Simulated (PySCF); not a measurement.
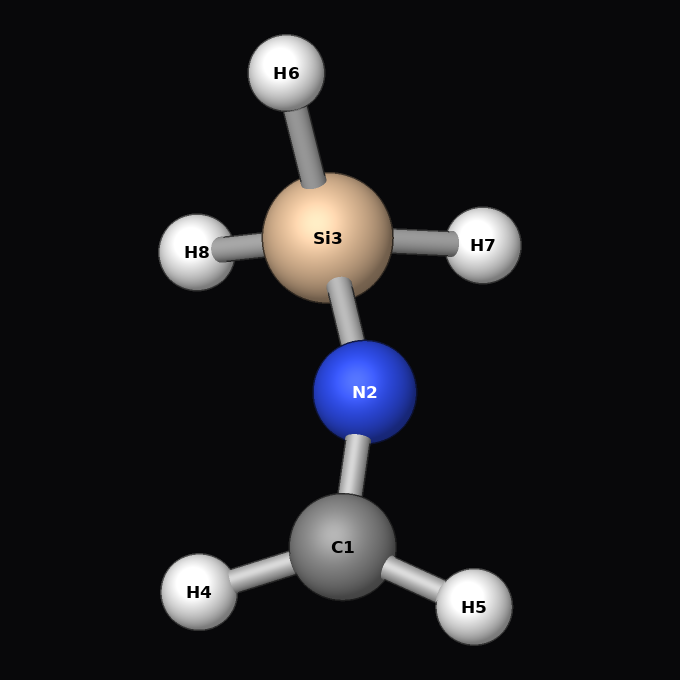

The questions are on isotropic NMR shieldings of the H atoms. Geometry: a distorted geometry made from a computed GFN2-xTB structure, not a minimum. Level of theory: GIAO PBE0/pcSseg-1 NMR shielding, non-relativistic, gas phase (PySCF 2.14.0).

Give the isotropic NMR shieldings of the H atoms atom by atom.

```csv
atom,σ (ppm)
H4,19.61
H5,19.62
H6,25.75
H7,26.71
H8,25.73
```

The PBE0/pcSseg-1 NMR shielding run behind this (8 atoms in its input) needed 6.8 s on one thread (processor not recorded).
